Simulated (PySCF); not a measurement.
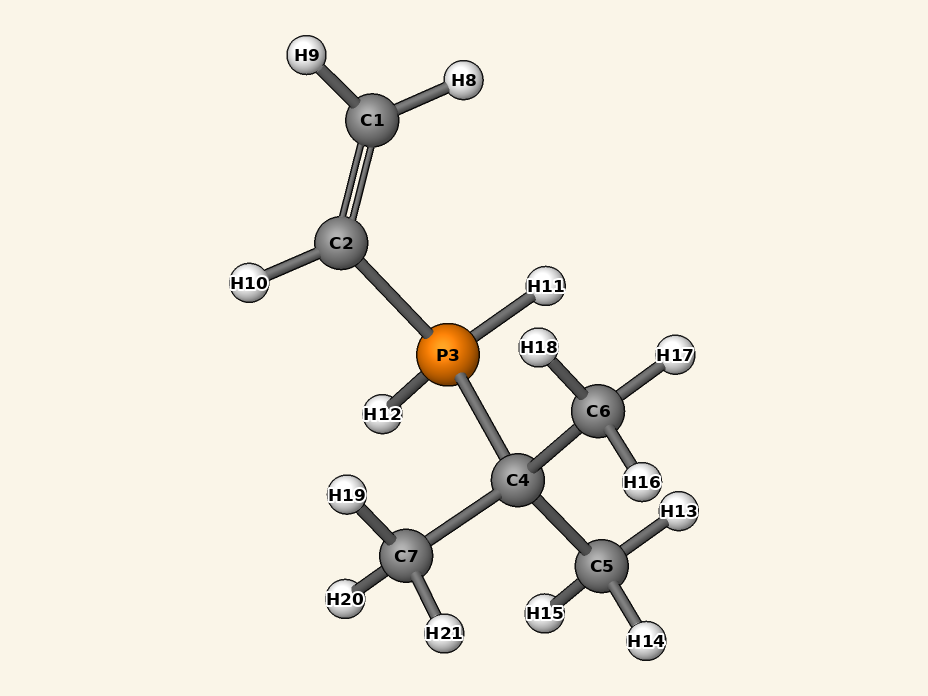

The questions are on isotropic NMR shieldings of the H atoms. State: charge +1, singlet. Computed geometry: GFN2-xTB optimisation. No frequency run is at hand to confirm it as a minimum. Level of theory: GIAO PBE0/pcSseg-1 NMR shielding, non-relativistic, gas phase (PySCF 2.14.0).

List the isotropic NMR shieldings of the H atoms.

```csv
atom,σ (ppm)
H8,24.46
H9,24.03
H10,25.32
H11,26.33
H12,25.90
H13,30.22
H14,29.65
H15,30.15
H16,29.76
H17,30.43
H18,30.10
H19,30.12
H20,30.22
H21,29.72
```

The geometry is semi-empirical. Around P such bond lengths and angles can be off by a tenth of an ångström or more and by several degrees, and values that hang on the shape move with them.

Time and hardware: the PBE0/pcSseg-1 NMR shielding run behind this (21 atoms in its input) took 38 s of wall time on one thread of Arm Neoverse V1, with a peak memory of 0.94 GiB. The host was shared with other jobs.
